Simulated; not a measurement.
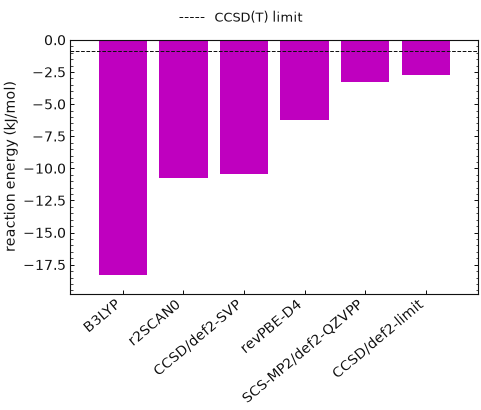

Electronic reaction energy of BSiNH₅OBr (NB(Br)O[SiH3]) + HF (F) → BNH₂BrF (NB(F)Br) + SiH₄O (O[SiH3]) (SMILES in brackets) at several levels (functionals in def2-TZVPP unless a basis is named), isolated molecules at PBE0-D4 triple-zeta geometries, minima by their frequencies, no zero-point or thermal terms. The line is frozen-core CCSD(T) at the basis limit (MP2 extrapolated from triple and quadruple zeta, plus CCSD(T) less MP2 in a smaller set). No dispersion term is added to B3LYP and r2SCAN0. The distance of CCSD/def2-SVP and SCS-MP2/def2-QZVPP to the limit includes basis error.

Question: What range do the values span, the line included?

Answer: From −18.3 kJ/mol (B3LYP) to −0.9 kJ/mol (CCSD(T) limit).

Question: Give the values.

Answer:
```
             level  kJ/mol  less CCSD(T) limit
             B3LYP   −18.3               −17.4
           r2SCAN0   −10.7                −9.8
     CCSD/def2-SVP   −10.4                −9.5
         revPBE-D4    −6.2                −5.3
SCS-MP2/def2-QZVPP    −3.3                −2.4
   CCSD/def2-limit    −2.7                −1.8
     CCSD(T) limit    −0.9                 0.0
```

Caveats: no scalar relativity up to krypton; outer-core shells are correlated without core-valence functions, which makes the correlated values less sure; one conformer of each flexible molecule.
